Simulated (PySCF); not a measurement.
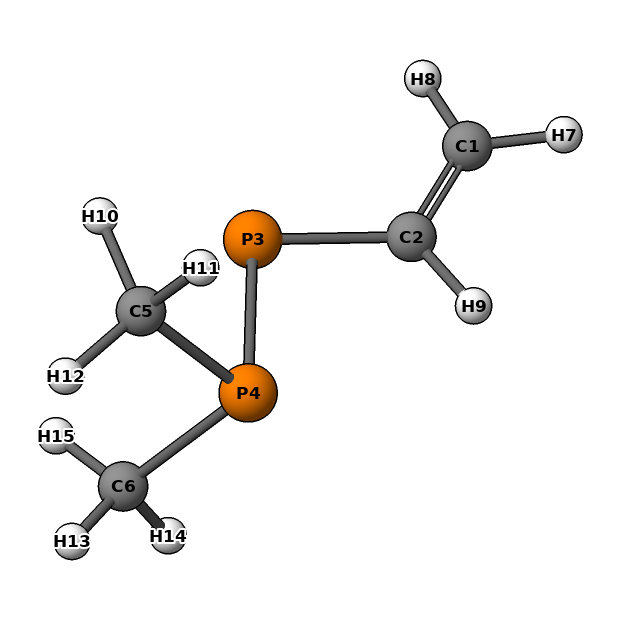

The questions are on isotropic NMR shieldings of the H atoms. The species has charge −1 and is a spin singlet. Geometry: a distorted geometry made from a computed GFN2-xTB structure, not a minimum. Method: GIAO PBE0/pcSseg-1 NMR shielding, non-relativistic, gas phase (PySCF 2.14.0).

Give the isotropic NMR shieldings of the H atoms atom by atom.

```json
{"atom": "H7", "σ (ppm)": "27.83"}
{"atom": "H8", "σ (ppm)": "27.24"}
{"atom": "H9", "σ (ppm)": "23.18"}
{"atom": "H10", "σ (ppm)": "25.26"}
{"atom": "H11", "σ (ppm)": "27.63"}
{"atom": "H12", "σ (ppm)": "27.06"}
{"atom": "H13", "σ (ppm)": "31.66"}
{"atom": "H14", "σ (ppm)": "31.19"}
{"atom": "H15", "σ (ppm)": "32.10"}
```

Run time: the PBE0/pcSseg-1 NMR shielding run behind this (15 atoms in its input) took 24 s of wall time on one thread of Intel Xeon 6975P-C, with a peak memory of 0.73 GiB. The host was shared with other jobs, which can slow a run.
